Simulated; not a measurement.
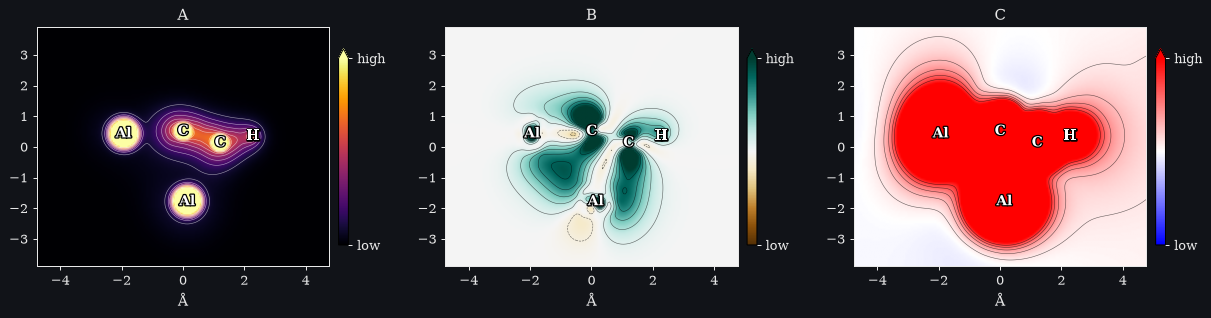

C₂H₃Al₂ (SMILES [AlH2][C]1=[CH][Al]1) (doublet): 3 fields on the plane of atoms Al3, C2 and H5, with unlabelled colour scales.

Geometry: B3LYP-D3(BJ)/def2-SVP.

All numbers below come from isolated molecule in a Gaussian basis; Kohn-Sham density functional theory, functional PBE0.

```yaml
atoms:
  - { symbol: C, position_ang: [0.7751, -0.6662, 2.7294] }
  - { symbol: C, position_ang: [0.3750, -1.5190, 3.5728] }
  - { symbol: Al, position_ang: [0.1825, -2.6155, 1.6889] }
  - { symbol: Al, position_ang: [1.2521, 0.1433, 1.0311] }
  - { symbol: H, position_ang: [0.1581, -1.8120, 4.5959] }
  - { symbol: H, position_ang: [0.1397, 1.0154, 0.3293] }
  - { symbol: H, position_ang: [2.7722, 0.0628, 0.6146] }
```

Question: Which field does each panel show? The fields are: electron density, electrostatic potential and spin density.

Answer: Panel A: electron density. Panel B: spin density (confined to the atoms that carry the unpaired spin). Panel C: electrostatic potential (strongly positive close to the atoms and fading to about zero outside). From the grid: C–C (1.26 Å): ρ at the midpoint is about 2.6 e/Å³. C–Al (1.94 Å): the density is about 0.66 e/Å³ at the midpoint.

Cost: the run behind this (7 atoms in its input) needed 19 s on one thread of Intel Xeon Platinum 8259CL (Skylake/Cascade Lake). The command was `dft run input.yaml --threads 1 --pin off --max-ram 2610MiB --events-out events.jsonl --progress --plain --runs-dir runs`. The host was shared with other jobs. The program was a development build.
